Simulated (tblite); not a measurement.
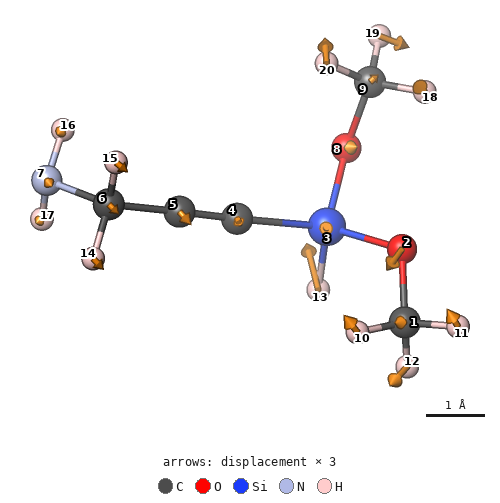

This is a relaxation of C5H11NO2Si. The starting structure is drawn; orange arrows show the displacements, magnified 3 times. The two geometries are superimposed by the best rigid fit.

Style: ball-and-stick. Shown at a tilt.

Level of theory: GFN2-xTB geometry optimisation, gas phase in tblite. 

**Atoms of which element are displaced furthest, and by how much?**

Hydrogen: up to 0.43 Å, against 0.20 Å for oxygen.

**What happened in the run?**

The energy falls by 5.50 kcal/mol in 90 geometry steps. The atom that moves furthest after the best rigid fit is H13 (0.43 Å). By element the largest moves are H 0.43 Å, O 0.20 Å, C 0.11 Å, Si 0.10 Å, N 0.07 Å. Some distances before and after: O2–Si3 1.674 → 1.628 Å, Si3–O8 1.658 → 1.615 Å, Si3–H13 1.477 → 1.455 Å, O8–C9 1.417 → 1.396 Å. Bond angles that change, for instance: Si3–O8–C9 118.8° → 130.0°, C1–O2–Si3 118.3° → 127.9°, O2–Si3–H13 106.3° → 114.2°. The run took 1.2 s on 1 thread of Intel(R) Xeon(R) Platinum 8259CL CPU @ 2.50GHz, on a shared host.
